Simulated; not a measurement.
## Electronic structure of HOPSi (SMILES O=[Si]=P) in real space

Input file:

```
crystal:
  periodic: [false, false, false]
  atoms:
    - {symbol: O, position_ang: [-3.690778, 0.603410, -1.450649]}
    - {symbol: P, position_ang: [-0.610822, 1.851143, -0.087945]}
    - {symbol: Si, position_ang: [-2.406387, 1.125879, -0.829248]}
    - {symbol: H, position_ang: [-1.276909, 1.643678, 1.168426]}
basis:
  gaussian: {orbitals: def2-TZVPD}
total_charge: 0
hamiltonian: {xc: {name: PBE0}}
output: {forces: true, orbitals: {seedname: orbitals}}
```

Command:

```sh
dft run input.yaml --threads 1 --pin off --max-ram 2610MiB --events-out events.jsonl --progress --plain --runs-dir runs
```

Geometry: B3LYP-D3(BJ)/6-311G**.

Method: isolated molecule in a Gaussian basis; Kohn-Sham density functional theory, functional PBE0.

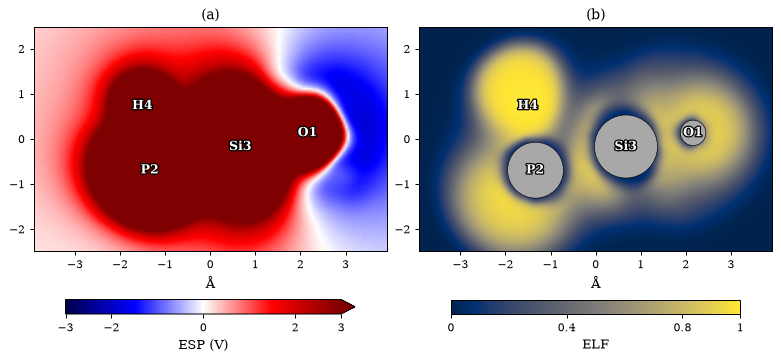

Figure 1. (a) molecular electrostatic potential; (b) electron localisation function on the molecular plane. Grey discs cover the atomic cores in the ELF map.

What does the map show?

The plane passes through O, P, Si and H nuclei.
Si–O (1.52 Å): the ELF peaks at about 0.80 between the atoms: a polar covalent bond.
Si–P (2.07 Å): the ELF peaks at about 0.80 between the atoms (a covalent bond).
P–H (1.44 Å): the ELF climbs to about 1 towards the hydrogen, as it does in any bond to H.
The ELF also peaks beside P2 and O1, away from the bonds: lone-pair regions.
In this plane, outside the dense part of the molecule, the potential is most negative (−1.8 V) near O1.

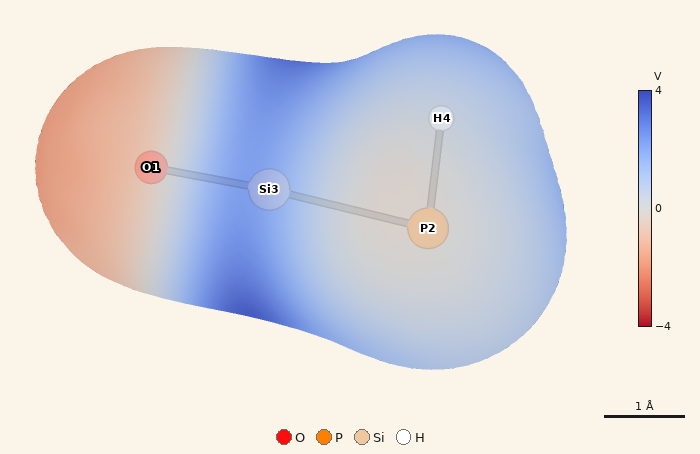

Figure 2. The molecular electrostatic potential painted on the density surface at 0.004 e/bohr³, seen at a tilt; red is negative and blue positive.

Where is the surface potential most negative and most positive?

The most negative region (about −1.8 V, or −42 kcal/mol for a unit charge) lies over O1, the most positive (about +3.5 V, or +81 kcal/mol for a unit charge) over Si3. O1 is a likely acceptor of a hydrogen bond.

How polar is the molecule by this calculation?

Its dipole moment is 2.38 D.

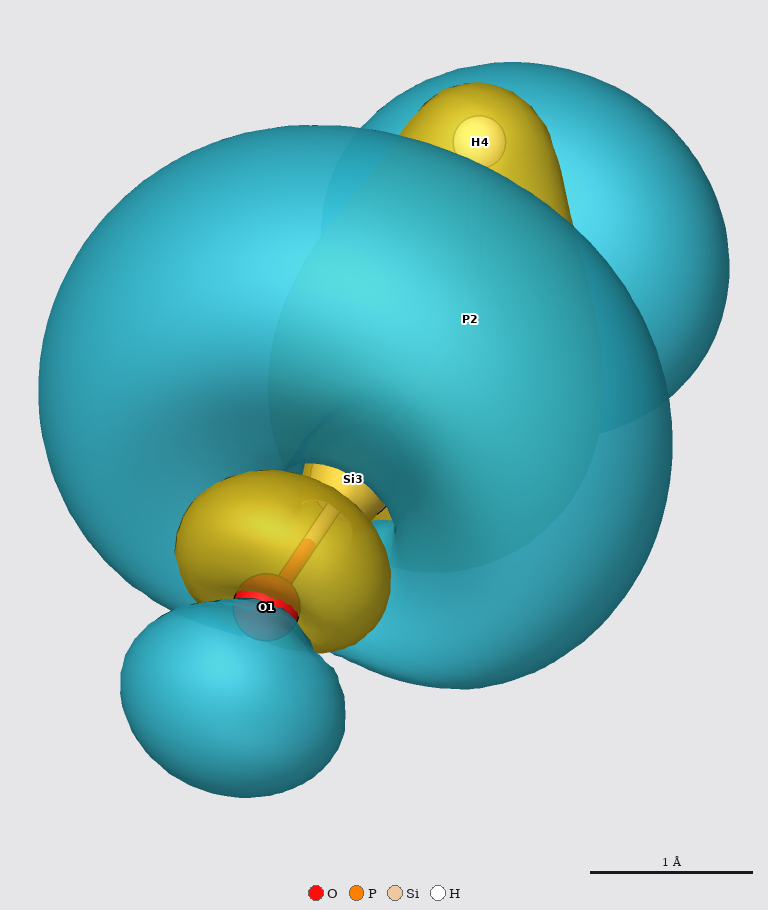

Figure 3. The LUMO at ±0.08 Å⁻³ᐟ² (yellow and cyan are the two phases), seen at an oblique angle.

Where does this orbital lie, and at what energy?

Its weight (Hirshfeld) is mainly on Si3 (about 50 %), P2 (about 30 %) and O1 (about 15 %); it is symmetric in the molecular plane (an in-plane orbital: σ, lone-pair or in-plane π type). Its energy is −2.62 eV.

Cost: the run behind this (4 atoms in its input) took 8.1 s (wall time) on one thread of Intel Xeon at 2.5 GHz (Skylake/Cascade Lake). The host was shared, and the program was a development build.
